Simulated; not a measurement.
# Cobalt, diamond: HSE06 at the PBE geometry

Aim: see what exact exchange does to the levels, and what it costs. Spin polarisation is left out, though the real metal is magnetic, so these are not its levels. The cell comes from an earlier PBE relaxation. Exact exchange is dear, so the k-mesh is coarse, and PBE is run on the same mesh for comparison.

Method: DFT, plane waves (420 eV) with PBE-made PAW files, scalar-relativistic; functionals as named at each step.

## Step 1: The structure to begin with

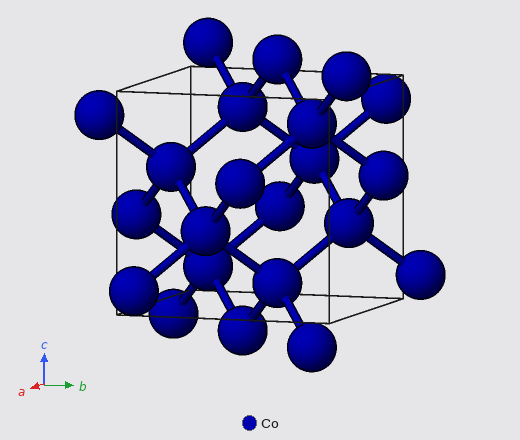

Start, viewed slightly off an axis; cobalt blue. The conventional cell is drawn; the run uses a primitive one. Any atoms on the faces are drawn again on the opposite ones, and bonded neighbours outside are added.

Structure file:

```cif
data_structure
_symmetry_space_group_name_H-M 'P 1'
_symmetry_Int_Tables_number 1
_cell_length_a 3.4827
_cell_length_b 3.4827
_cell_length_c 3.4827
_cell_angle_alpha 60.000
_cell_angle_beta 60.000
_cell_angle_gamma 60.000
_cell_volume 29.87
loop_
_atom_site_label
_atom_site_type_symbol
_atom_site_fract_x
_atom_site_fract_y
_atom_site_fract_z
_atom_site_occupancy
Co1 Co 0.12500 0.12500 0.12500 1
Co2 Co 0.87500 0.87500 0.87500 1
```

## Step 2: PBE on the coarse mesh

The run with PBE.

The input, input.yaml:

```yaml
crystal:
  lattice:
    - [0.0, 2.46262866, 2.46262866]
    - [2.46262866, 0.0, 2.46262866]
    - [2.46262866, 2.46262866, 0.0]
  atoms:
    - { symbol: Co, position: [0.125, 0.125, 0.125] }
    - { symbol: Co, position: [0.875, 0.875, 0.875] }
hamiltonian:
  xc: pbe
  pseudopotentials:
    kind: paw
    paw:
      Co: "pseudopotentials/Co.paw"
basis:
  ecutwfc: 420
  fft_grid_basis: typed
kpoints:
  mp_grid: { grid: [6, 6, 6], shift: [0, 0, 0] }
magnetization:
  spin_polarized: false
scf:
  occupations: { method: fermi_dirac, width: 0.1 }
```

Started as:

```
> dft run input.yaml --threads 4 --pin off --max-ram 8192MiB --backend cpu --events-out ev --progress --plain --runs-dir out
```

Log, cut to the lines that bear on the results:

```text
Warning: RAYON_NUM_THREADS=4 ignored (pool sized by the plan → 4); use --threads N
[...]
Pseudopotentials: kind: paw
Pseudopotential: Co, paw, valence charge 17, recommended cutoff 420 eV (normal), <dir>
Functional definition: PBE
[...]
Crystal: 2 atoms, lattice volume = 29.869 Å³
Basis set: ecut = 420 eV, 561 PW (Γ)
Bands: 21, of which v1, the nominal top of the filled ones, is band 17 counted from 1 (16 counted from 0)
Symmetry: 48 space group operations
Space group: Fd-3m (ITA 227), of the structure as read, at distance tolerance 3.1e-5 Å
k-points: 16 of 216
[...]
SCF iter   1: F=—  HF=-10249.668500 eV  |F-HF|=—  |Δ(HF+E_count)|=         —  Δρ=1.34e-2  dr2=3.26e-2  ethr=1.77e-3  ⟨swp⟩=5.6  Hψ=1285  notcnv=0
[...]
SCF iter   7: F=-10249.664981 eV  HF=-10249.664981 eV  |F-HF|=9.54e-9  |Δ(HF+E_count)|=   3.18e-8  Δρ=8.21e-6  dr2=1.17e-8  ethr=2.94e-10  ⟨swp⟩=2.8  Hψ=702  notcnv=0
[...]
SCF converged after 7 iterations
Free energy (F): -10249.664981 eV
[...]
E sigma→0 (E₀):  -10249.598090 eV
Entropy (-TS):   -0.133781 eV (-66.890 meV/atom)
Fermi energy:    12.404694 eV
[...]
```

It took 0.25 s on 4 threads of Arm Neoverse V2, shared host; peak memory 0.26 GiB.

## Step 3: HSE06 on the coarse mesh

The run with HSE06.

input.yaml, as its differences from that of step 2:

```diff
@@ -9,3 +9,3 @@
 hamiltonian:
-  xc: pbe
+  xc: hse06
   pseudopotentials:
```

Started as:

```
> dft run input.yaml --threads 4 --pin off --max-ram 8192MiB --backend cpu --events-out ev --progress --plain --runs-dir out
```

Log, cut to the lines that bear on the results:

```text
Warning: RAYON_NUM_THREADS=4 ignored (pool sized by the plan → 4); use --threads N
[...]
[... 2 set-up lines as earlier in the session ...]
Functional definition: HSE06
[...]
Crystal: 2 atoms, lattice volume = 29.869 Å³
Basis set: ecut = 420 eV, 561 PW (Γ)
Bands: 21, of which v1, the nominal top of the filled ones, is band 17 counted from 1 (16 counted from 0)
[... 2 set-up lines as earlier in the session ...]
k-points: 16 of 216
[...]
SCF iter   1: F=—  HF=-10249.669073 eV  |F-HF|=—  |Δ(HF+E_count)|=         —  Δρ=1.19e-2  dr2=2.65e-2  ethr=1.77e-3  ⟨swp⟩=6.4  Hψ=1431  notcnv=0
[...]
Frozen-core exchange: fock
[...]
SCF 2 stopped early in 10 iterations: F = -10243.348772 eV  dr2 = 5.71e-5
hybrid outer 1: dexx = +4.116e-1 eV, tail = 1.55e-3 eV
[...]
Frozen-core exchange: fock
[...]
hybrid SCF converged: 3 outer / 20 inner (+9 warm-up), last move |dexx| = 8.29e-7 eV, tail = 1.91e-7 eV
Stability not checked: this state was not tested for a lower state beside it, because the functional holds exact exchange (a hybrid, or Hartree-Fock), whose exchange loop this test does not read (fock_operator; see scf.lower_state_search)
Free energy (F): -10243.349450 eV
Frozen-core exchange: fock
[...]
E sigma→0 (E₀):  -10243.313532 eV
Entropy (-TS):   -0.071835 eV (-35.918 meV/atom)
Fermi energy:    12.088951 eV
[...]
--- Band table (eV; the first three rows and the last of 16) ---
  k-point 0: bands = ["-88.7767", "-88.5078", "-50.5337", "-50.5337", "-50.5337", "-50.0836", "-50.0836", "-50.0836", "4.4424", "7.7773", "7.7773", "8.4966", "8.4966", "8.4966", "10.9055", "10.9055", "10.9055", "11.4959", "11.4959", "26.7384"]
[...]
  guard bands above this table: 1 of the run's 21 bands, where the rule asks 2: the bands that hold charge and the lowest empty level above them stay in the table. The solve was not asked for them (output.publish_guard_bands: true or output.eigenvalues: true publishes all)
```

Wall time 4.8 s (4 threads of Arm Neoverse V2, shared host); peak memory 0.95 GiB.

## Step 4: Side by side

```
functional               gap on the mesh  Fermi energy (eV)  SCF cycles  exchange loops  CPU time
       PBE  none (levels filled in part)             12.405           7               -    0.58 s
     HSE06  none (levels filled in part)             12.089          29               3      15 s
```

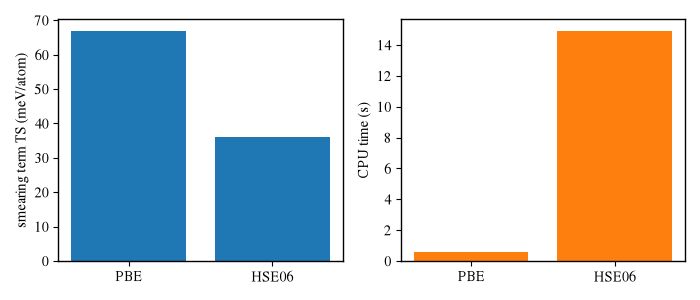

Smearing term and CPU time by functional.

## Step 5: Summary of results

| quantity | value |
| --- | --- |
| PBE: gap | none (levels filled in part) |
| HSE06: gap | none (levels filled in part) |
| HSE06: SCF cycles, exchange loops | 29, 3 |
| HSE06: CPU time over that of PBE | 26 |

Neither PBE nor HSE06 shows a clean gap on this mesh. The hybrid took 26 times as much CPU time as PBE on the same settings. HSE06 needed 3 outer loops of the exchange operator. The total energies in the logs cannot be compared from one functional to another.
